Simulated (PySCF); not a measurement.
# Geometry relaxation of C₃H₁₂As₃Ga₃

C₃H₁₂As₃Ga₃ ((MeGaAsH)3 ring), computed with PBE0-D3(BJ)/def2-SVP geometry optimisation, gas phase (PySCF 2.14.0).

It belongs to a series of runs on one base structure; here: Me, AsH.

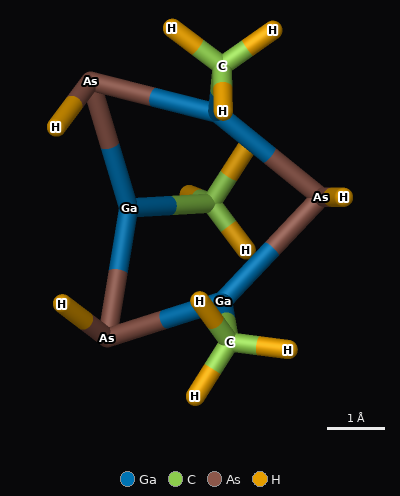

*The input geometry (stick view, seen at an oblique angle). Sticks mark near contacts.*

Bond lengths as drawn: As–Ga 2.41 to 2.60 Å, As–H 1.53 to 1.59 Å, C–Ga 2.06 to 2.15 Å and C–H 1.03 to 1.18 Å.

## The input
```
{"job": {"xc": "PBE0", "basis": "def2-SVP", "d3": "d3bj", "grid": 1, "maxiter": 40, "shake": 0.03, "kind": "geom"}, "charge": 0, "multiplicity": 1}
Ga    -1.265920    -0.749800     0.705890
C     -3.180520    -0.552520    -0.250050
As     0.352400    -2.042090    -0.521140
Ga     1.271770     0.270950    -1.150270
C      0.534240     0.958540    -3.004370
As     2.410910     1.963910     0.241310
Ga     1.319200     0.593550     2.015740
C      2.328160    -1.149690     2.468910
As    -1.089910     0.728880     2.836670
H     -3.875080     0.066430     0.363740
H     -3.640950    -1.539200    -0.347930
H     -3.054400    -0.092960    -1.224030
H     -0.586430    -1.979070    -1.745540
H     -0.527200     1.389700    -2.879920
H      0.515170     0.166180    -3.742140
H      1.190080     1.832500    -3.301880
H      1.132160     2.799110     0.096230
H      2.971990    -1.414650     1.709620
H      2.840500    -1.138150     3.430650
H      1.500830    -1.985550     2.595790
H     -1.333760     1.889900     1.773140
```

The first line tells a small driver script what to run in PySCF; the rest is the geometry in Å.

Hardware: 2 CPU threads, shared host.

Launched with:
```bash
OMP_NUM_THREADS=2 python <driver script> task.json out
```

## Log
```
step   0  E = -12600.50497630  max force = 0.079658
step   1  E = -12600.53793934  max force = 0.014041
step   2  E = -12600.54255409  max force = 0.003584
step   3  E = -12600.54400187  max force = 0.003049
step   4  E = -12600.54480444  max force = 0.001562
step   5  E = -12600.54496095  max force = 0.001184
step   6  E = -12600.54499771  max force = 0.000462
step   7  E = -12600.54499620  max force = 0.000342
optimisation converged
```

## Trajectory as extended XYZ (Å, eV, eV/Å), 8 frames, from step=0 to step=7
```
21
Properties=species:S:1:pos:R:3:forces:R:3 step=0 energy=-342877.20496
Ga   -1.2659   -0.7498    0.7059   -1.8272   0.8911  -0.0338
C    -3.1805   -0.5525   -0.2500    0.8575   0.0749   1.7020
As    0.3524   -2.0421   -0.5211    0.4323   0.6725  -0.2795
Ga    1.2718    0.2710   -1.1503   -1.1025   0.1997  -0.9953
C     0.5342    0.9585   -3.0044   -0.1050   1.4644   1.5783
As    2.4109    1.9639    0.2413   -0.4822  -0.5845   0.4175
Ga    1.3192    0.5936    2.0157    0.0077  -0.7428   0.2680
C     2.3282   -1.1497    2.4689   -4.0962  -0.0986   2.0421
As   -1.0899    0.7289    2.8367    1.0383   0.0426  -1.8288
H    -3.8751    0.0664    0.3637    0.4447  -0.1629  -0.2047
H    -3.6410   -1.5392   -0.3479    0.0249  -0.2933  -0.1764
H    -3.0544   -0.0930   -1.2240    0.1387   0.1493  -0.5317
H    -0.5864   -1.9791   -1.7455    0.1766  -0.0170   0.1877
H    -0.5272    1.3897   -2.8799    1.2918  -0.7118   0.0265
H     0.5152    0.1662   -3.7421    0.0556  -0.3204  -0.4570
H     1.1901    1.8325   -3.3019   -0.5259  -0.9143   0.0174
H     1.1322    2.7991    0.0962    0.0944   0.0287  -0.1976
H     2.9720   -1.4146    1.7096    1.8137  -0.7650  -2.0800
H     2.8405   -1.1381    3.4306    0.2830   0.2390   0.2745
H     1.5008   -1.9855    2.5958    1.4899   1.4484  -0.3966
H    -1.3338    1.8899    1.7731   -0.0103  -0.5997   0.6674
21
Properties=species:S:1:pos:R:3:forces:R:3 step=1 energy=-342878.10193
Ga   -1.2954   -0.7111    0.6697   -0.7220   0.4044   0.1658
C    -3.1319   -0.5433   -0.1355    0.4356  -0.1209   0.4039
As    0.3655   -1.9629   -0.5672    0.2741   0.3716  -0.0156
Ga    1.1996    0.2907   -1.2040   -0.4219   0.0169  -0.2834
C     0.5834    0.9710   -2.9825    0.2497   0.0170   0.4767
As    2.3213    1.9212    0.2233   -0.1646  -0.3223   0.2883
Ga    1.2752    0.5293    1.9505    0.0250  -0.1256   0.0885
C     2.2392   -1.1453    2.4527   -0.5212   0.0967   0.1296
As   -1.0454    0.6715    2.7344    0.5835  -0.2800  -0.5921
H    -3.7816    0.0608    0.5150    0.0351   0.0196  -0.0537
H    -3.5746   -1.5458   -0.2395   -0.0157   0.0162  -0.1455
H    -3.0428   -0.0687   -1.1235   -0.0699  -0.0583  -0.0692
H    -0.5598   -1.9355   -1.7837    0.0037  -0.0620  -0.0275
H    -0.4394    1.3677   -2.8652   -0.0185  -0.1098   0.0175
H     0.5824    0.1791   -3.7427   -0.0117   0.0404  -0.0850
H     1.2316    1.8115   -3.2720   -0.0083  -0.0885  -0.1713
H     1.0599    2.7668    0.0239    0.0499   0.0503  -0.0837
H     2.9493   -1.4442    1.6732    0.1510  -0.0473   0.0123
H     2.7414   -1.0720    3.4290    0.1474   0.1250  -0.0610
H     1.4743   -1.9352    2.5656    0.1223   0.0122  -0.0983
H    -1.3388    1.8103    1.7488   -0.1233   0.0443   0.1036
21
Properties=species:S:1:pos:R:3:forces:R:3 step=2 energy=-342878.22750
Ga   -1.3534   -0.6806    0.6476    0.0318   0.0258   0.1163
C    -3.1727   -0.5619   -0.0620   -0.1187  -0.0969  -0.1312
As    0.3320   -1.8877   -0.6241    0.0072   0.0677   0.0504
Ga    1.1403    0.3148   -1.2555    0.0276   0.0332   0.0907
C     0.6315    1.0018   -3.0190    0.1042  -0.0515  -0.0957
As    2.2995    1.8605    0.2228    0.0251  -0.1327   0.0513
Ga    1.2747    0.4690    1.9179    0.0923   0.1159  -0.0134
C     2.2542   -1.1447    2.4877    0.1632   0.0495  -0.0939
As   -0.9995    0.6059    2.6826    0.0964  -0.0799  -0.0197
H    -3.8123    0.0222    0.6117   -0.0603   0.0282  -0.0015
H    -3.5981   -1.5708   -0.1820   -0.0320   0.0272  -0.0393
H    -3.1433   -0.0825   -1.0538   -0.0604  -0.0252   0.0036
H    -0.5915   -1.8984   -1.8434    0.0154  -0.0780  -0.0022
H    -0.3873    1.4047   -2.9308   -0.1313   0.0386  -0.0339
H     0.6297    0.2127   -3.7851   -0.0296   0.0190  -0.0025
H     1.3019    1.8160   -3.3206    0.0164   0.0580  -0.0811
H     1.0759    2.7517   -0.0079    0.0239   0.0456   0.0215
H     3.0105   -1.4456    1.7426   -0.0590   0.0374   0.1197
H     2.7523   -0.9869    3.4578    0.0204   0.0398  -0.0308
H     1.5381   -1.9644    2.6120   -0.0833  -0.1843   0.0300
H    -1.3694    1.7801    1.7721   -0.0493   0.0625   0.0615
21
Properties=species:S:1:pos:R:3:forces:R:3 step=3 energy=-342878.26690
Ga   -1.4057   -0.6669    0.6499   -0.1019  -0.0169  -0.0311
C    -3.2528   -0.5982   -0.0396    0.0218  -0.0653  -0.1111
As    0.2946   -1.8495   -0.6340   -0.0419   0.0441   0.0521
Ga    1.1213    0.3366   -1.2794    0.0573   0.0769  -0.0107
C     0.6672    1.0336   -3.0637    0.0122  -0.0759  -0.0612
As    2.3346    1.8188    0.2231    0.0375  -0.0689  -0.0553
Ga    1.2928    0.4497    1.9131    0.0213   0.0994  -0.0132
C     2.2942   -1.1404    2.5070    0.1568  -0.0419  -0.1014
As   -0.9816    0.5833    2.6864    0.0144  -0.0774   0.0430
H    -3.9036   -0.0291    0.6370   -0.0329   0.0105   0.0191
H    -3.6586   -1.6151   -0.1624    0.0073   0.0039   0.0274
H    -3.2589   -0.1232   -1.0346    0.0031   0.0033   0.0302
H    -0.6238   -1.9009   -1.8546    0.0115  -0.0636  -0.0076
H    -0.3456    1.4613   -2.9997   -0.0555   0.0390  -0.0216
H     0.6499    0.2393   -3.8251   -0.0129  -0.0083   0.0342
H     1.3605    1.8245   -3.3782    0.0175   0.0481   0.0003
H     1.1513    2.7645   -0.0010    0.0197   0.0359   0.0417
H     3.0682   -1.4332    1.7759   -0.0982   0.0518   0.0884
H     2.7922   -0.9388    3.4694   -0.0215   0.0050   0.0037
H     1.6069   -1.9862    2.6471   -0.0162  -0.0657   0.0440
H    -1.3900    1.7860    1.8338    0.0007   0.0660   0.0291
21
Properties=species:S:1:pos:R:3:forces:R:3 step=4 energy=-342878.28874
Ga   -1.4644   -0.6457    0.6519    0.0237  -0.0095  -0.0348
C    -3.3163   -0.6539   -0.0213   -0.0611   0.0061  -0.0553
As    0.2493   -1.8025   -0.6373   -0.0176   0.0445   0.0273
Ga    1.0999    0.3698   -1.3110    0.0404   0.0261  -0.0171
C     0.6801    1.0669   -3.1069   -0.0803  -0.0129  -0.0538
As    2.3940    1.7716    0.2017   -0.0169  -0.0293  -0.0623
Ga    1.3134    0.4417    1.9001   -0.0295   0.0365   0.0004
C     2.3243   -1.1357    2.5227    0.0467  -0.0454  -0.0282
As   -0.9648    0.5800    2.6910   -0.0085  -0.0362   0.0007
H    -3.9887   -0.1057    0.6541   -0.0040  -0.0187  -0.0032
H    -3.6829   -1.6863   -0.1352    0.0217  -0.0097   0.0434
H    -3.3526   -0.1881   -1.0197    0.0288   0.0149   0.0228
H    -0.6622   -1.9196   -1.8577    0.0122  -0.0270  -0.0047
H    -0.3212    1.5301   -3.0597    0.0384   0.0069  -0.0049
H     0.6344    0.2602   -3.8540    0.0063  -0.0177   0.0293
H     1.4000    1.8292   -3.4381   -0.0037  -0.0014   0.0446
H     1.2724    2.7965    0.0122    0.0188   0.0167   0.0309
H     3.1072   -1.4253    1.8046   -0.0393   0.0208  -0.0006
H     2.8201   -0.8934    3.4772   -0.0281  -0.0097   0.0245
H     1.6611   -1.9992    2.6884    0.0138   0.0380   0.0229
H    -1.3898    1.8253    1.9072    0.0383   0.0070   0.0181
21
Properties=species:S:1:pos:R:3:forces:R:3 step=5 energy=-342878.29300
Ga   -1.4718   -0.6331    0.6512   -0.0109   0.0041  -0.0381
C    -3.3285   -0.6778   -0.0171   -0.0123   0.0155   0.0005
As    0.2506   -1.7813   -0.6296   -0.0111   0.0042   0.0151
Ga    1.0904    0.3858   -1.3238    0.0202   0.0239  -0.0243
C     0.6614    1.0718   -3.1218   -0.0609  -0.0041  -0.0240
As    2.4143    1.7626    0.1819   -0.0295  -0.0191  -0.0171
Ga    1.3241    0.4477    1.8904   -0.0040   0.0100   0.0052
C     2.3274   -1.1304    2.5261    0.0176  -0.0022   0.0095
As   -0.9499    0.5867    2.6906   -0.0221  -0.0153   0.0059
H    -4.0131   -0.1414    0.6554    0.0081  -0.0113   0.0006
H    -3.6713   -1.7193   -0.1211    0.0202  -0.0108   0.0213
H    -3.3731   -0.2173   -1.0170    0.0207   0.0058   0.0059
H    -0.6542   -1.9395   -1.8501    0.0101  -0.0104  -0.0025
H    -0.3345    1.5454   -3.0761    0.0228   0.0009   0.0023
H     0.6065    0.2558   -3.8576    0.0099  -0.0099   0.0113
H     1.3867    1.8253   -3.4606    0.0028  -0.0085   0.0233
H     1.3193    2.8196    0.0208    0.0117   0.0080   0.0128
H     3.1078   -1.4265    1.8104    0.0062  -0.0057  -0.0205
H     2.8213   -0.8789    3.4796   -0.0102  -0.0048   0.0101
H     1.6638   -1.9904    2.7042   -0.0051   0.0278   0.0031
H    -1.3640    1.8513    1.9346    0.0157   0.0022  -0.0005
21
Properties=species:S:1:pos:R:3:forces:R:3 step=6 energy=-342878.29400
Ga   -1.4681   -0.6246    0.6502    0.0150   0.0108  -0.0077
C    -3.3229   -0.6916   -0.0141   -0.0116   0.0118   0.0143
As    0.2602   -1.7723   -0.6190    0.0037  -0.0113   0.0052
Ga    1.0817    0.3950   -1.3315    0.0003   0.0171  -0.0202
C     0.6355    1.0669   -3.1305   -0.0213  -0.0007   0.0070
As    2.4175    1.7656    0.1669   -0.0237  -0.0120   0.0036
Ga    1.3308    0.4587    1.8855    0.0031  -0.0114   0.0137
C     2.3302   -1.1207    2.5263   -0.0013   0.0140   0.0193
As   -0.9425    0.5953    2.6902   -0.0087   0.0013  -0.0015
H    -4.0146   -0.1619    0.6561    0.0047  -0.0031   0.0002
H    -3.6479   -1.7396   -0.1089    0.0068  -0.0047  -0.0011
H    -3.3697   -0.2361   -1.0159    0.0006  -0.0059  -0.0029
H    -0.6372   -1.9612   -1.8402    0.0027  -0.0001  -0.0012
H    -0.3584    1.5430   -3.0835    0.0050  -0.0026   0.0032
H     0.5788    0.2430   -3.8572    0.0049  -0.0021  -0.0006
H     1.3611    1.8171   -3.4753    0.0036  -0.0070  -0.0005
H     1.3358    2.8381    0.0263    0.0036   0.0043  -0.0027
H     3.1062   -1.4254    1.8096    0.0134  -0.0097  -0.0112
H     2.8242   -0.8683    3.4794    0.0045   0.0000  -0.0027
H     1.6597   -1.9738    2.7111   -0.0052   0.0148  -0.0078
H    -1.3473    1.8688    1.9449    0.0000  -0.0039  -0.0065
21
Properties=species:S:1:pos:R:3:forces:R:3 step=7 energy=-342878.29395
Ga   -1.4606   -0.6222    0.6494    0.0066   0.0055   0.0008
C    -3.3167   -0.6989   -0.0103    0.0055   0.0052   0.0137
As    0.2698   -1.7718   -0.6139    0.0052  -0.0101  -0.0028
Ga    1.0756    0.3976   -1.3373   -0.0026   0.0067  -0.0018
C     0.6163    1.0613   -3.1350    0.0033   0.0021   0.0080
As    2.4130    1.7703    0.1562   -0.0126  -0.0082   0.0067
Ga    1.3358    0.4667    1.8836    0.0060  -0.0102   0.0105
C     2.3360   -1.1099    2.5294    0.0027   0.0176   0.0101
As   -0.9376    0.6012    2.6879   -0.0057   0.0059  -0.0008
H    -4.0098   -0.1710    0.6595    0.0016   0.0008   0.0012
H    -3.6338   -1.7499   -0.0994   -0.0005  -0.0021  -0.0058
H    -3.3666   -0.2479   -1.0138   -0.0066  -0.0072  -0.0039
H    -0.6253   -1.9750   -1.8346   -0.0006   0.0018   0.0015
H    -0.3778    1.5359   -3.0848   -0.0047  -0.0018   0.0004
H     0.5600    0.2339   -3.8575   -0.0014   0.0008  -0.0046
H     1.3398    1.8114   -3.4842    0.0000  -0.0035  -0.0095
H     1.3340    2.8461    0.0226   -0.0001   0.0017  -0.0058
H     3.1094   -1.4215    1.8124    0.0057  -0.0035  -0.0002
H     2.8313   -0.8560    3.4815    0.0078   0.0023  -0.0061
H     1.6609   -1.9580    2.7184   -0.0056  -0.0011  -0.0051
H    -1.3407    1.8739    1.9402   -0.0039  -0.0028  -0.0065
```

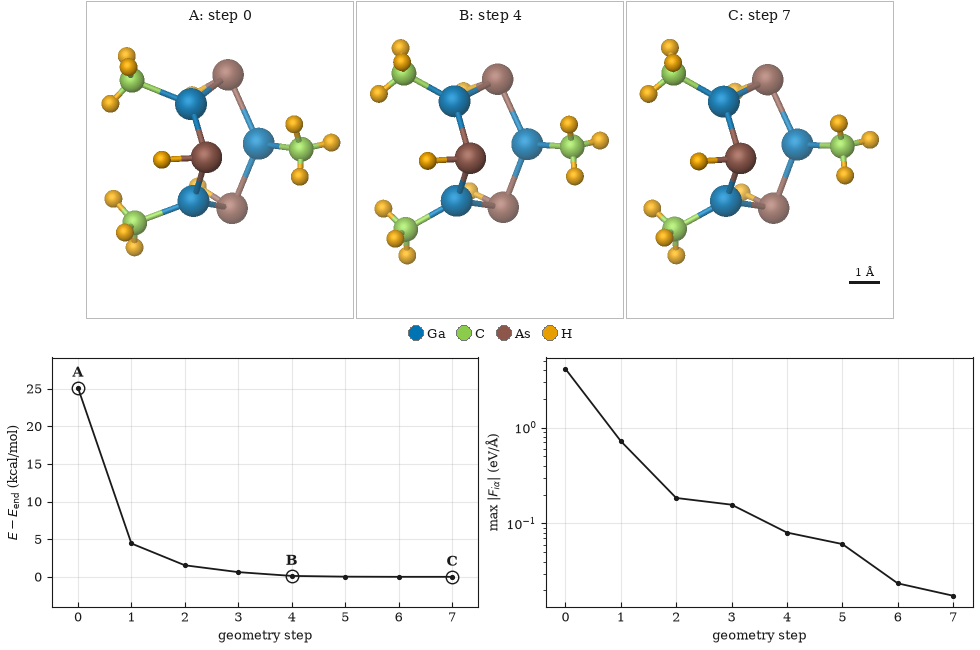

*Frames of the relaxation (ball-and-stick view, seen at a tilt) above the curves, on which the letters mark them (steps are counted from 0).*

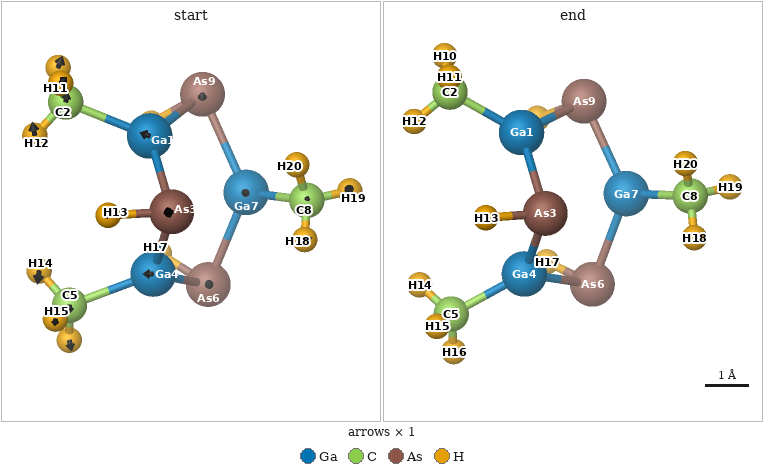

*Before (left) and after (right) the relaxation, at one scale (ball-and-stick view, seen at a tilt). The black arrows give the displacements, at true length.*

After 7 geometry steps the energy has fallen by 25.1 kcal/mol. Largest force component: 4.1 eV/Å at the start, 0.018 eV/Å at the end. The largest moves after the best rigid fit, 0.35 Å, are those of H12 and H14. Largest moves by element: H 0.35 Å, As 0.30 Å, Ga 0.27 Å, C 0.25 Å. Distances before and after: Ga1–C2 2.149 → 1.971 Å, Ga1–As9 2.600 → 2.434 Å, As3–Ga4 2.567 → 2.425 Å, Ga4–C5 2.111 → 1.971 Å. Among the angles that change: As3–Ga1–As9 132.7° → 121.3°, As3–Ga4–As6 130.1° → 120.3°, Ga7–As9–H21 88.2° → 97.6°. (Atoms are counted from 1 in the order of the input.)

## Results in brief

- outcome: converged
- total energy: −12600.544996 hartree
- dipole moment: 1.73 D
- point group: C1
- wall time: 4.5 min (CPU time 10 min)
- peak memory: 4 GiB

Hardware: 2 threads of AMD EPYC 9R45. The machine was shared with other jobs.
